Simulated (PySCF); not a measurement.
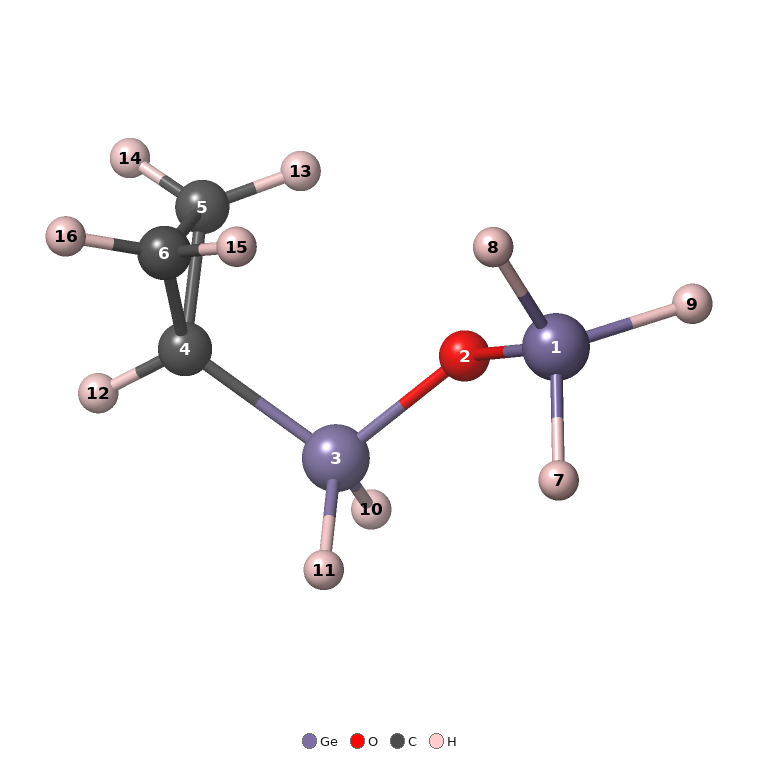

Atoms carry their numbers in the input. The geometry was computed by an optimisation with PBE0-D3(BJ)/def2-SVP. No frequency run is at hand to confirm it as a minimum.

List the bonds and their lengths.

| bond | length (Å) |
| --- | --- |
| Ge1–O2 | 1.772 |
| Ge1–H7 | 1.544 |
| Ge1–H8 | 1.543 |
| Ge1–H9 | 1.538 |
| O2–Ge3 | 1.782 |
| Ge3–C4 | 1.932 |
| Ge3–H10 | 1.541 |
| Ge3–H11 | 1.547 |
| C4–C5 | 1.508 |
| C4–C6 | 1.506 |
| C4–H12 | 1.096 |
| C5–C6 | 1.494 |
| C5–H13 | 1.094 |
| C5–H14 | 1.093 |
| C6–H15 | 1.095 |
| C6–H16 | 1.093 |

Timing: the PBE0-D3(BJ)/def2-SVP geometry optimisation behind this (16 atoms in its input) took 4.4 min of wall time on one thread (processor not recorded).
